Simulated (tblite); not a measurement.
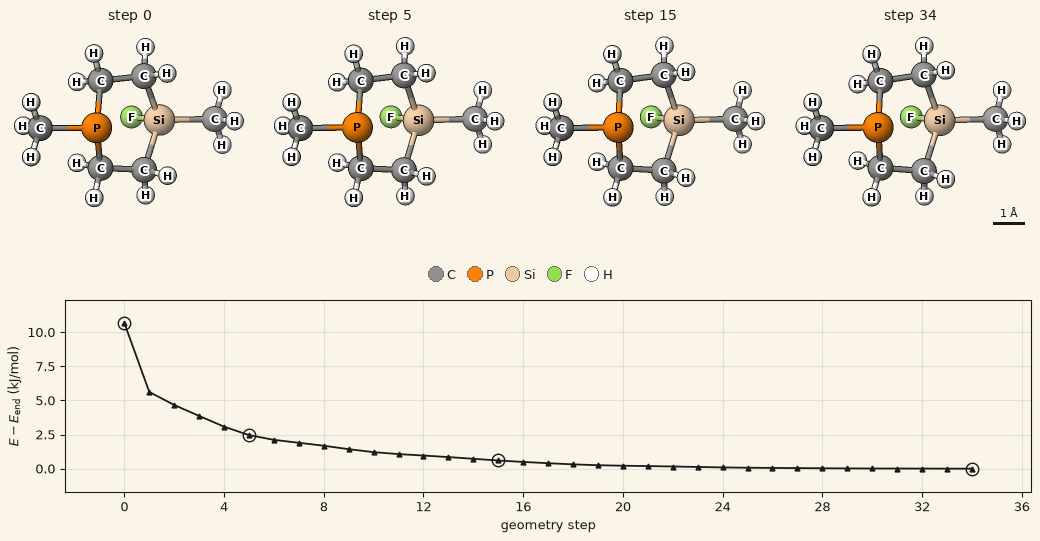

Frames of a relaxation of C₆H₁₄FPSi, marked on the history of the run. Style: ball-and-stick. Shown from a free direction.

All numbers below come from GFN2-xTB geometry optimisation, gas phase (tblite). 

> What happens along the run?

An H atom moves most after the best rigid fit: 0.13 Å. By element the largest moves are H 0.13 Å, Si 0.09 Å, F 0.06 Å, P 0.05 Å, C 0.05 Å. Some distances before and after: C–Si 1.847 → 1.891 Å, F–Si 1.608 → 1.636 Å, C–H 1.101 → 1.084 Å, C–P 1.845 → 1.862 Å. Bond angles that change, for instance: C–Si–C 106.0° → 110.3°, Si–C–H 107.3° → 110.5°, Si–C–C 114.1° → 111.1°. Over 34 geometry steps the energy falls by 10.7 kJ/mol. From step 0 to 5: an H atom moves most (0.04 Å), energy −8.21 kJ/mol. From step 5 to 15: an H atom moves most (0.05 Å), energy −1.86 kJ/mol. From step 15 to 34: H atoms move most (0.05 Å), energy −0.60 kJ/mol.

The GFN2-xTB geometry optimisation behind this (23 atoms in its input) took 0.35 s of wall time on one thread of Arm Neoverse V1, with a peak memory of 0.18 GiB. The host was shared with other jobs.
